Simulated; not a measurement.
# HfTe₂ seen along its three axes

HfTe₂, tetragonal, space group P4₂/nmc (No. 137), a = 4.909 Å and c = 7.200 Å. This is the relaxed structure, by PBEsol.

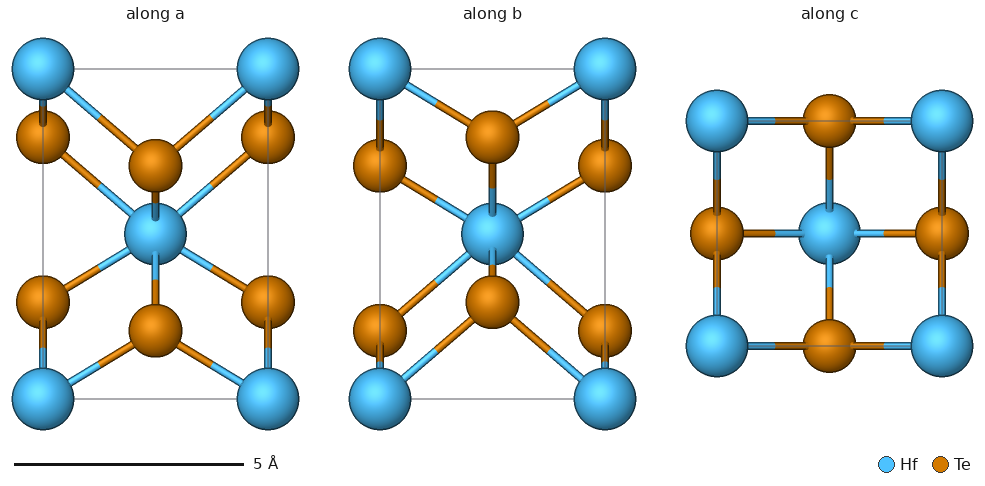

Down c the outline of the cell is a square, 4.91 Å on a side. The other two views show the cell's height c = 7.20 Å.

Atoms that lie behind one another merge in such a view: the 17 balls drawn show at 11 places down a, 11 places down b and 9 places down c.

The structure was constructed for the calculation and doesn't come from an experiment.

Measured cost: 1.8 min on 4 threads of Arm Neoverse V1, shared host (cell relaxation, PBEsol, HfTe2, 6 atoms, k-mesh 8×8×6, cutoff 420 eV).
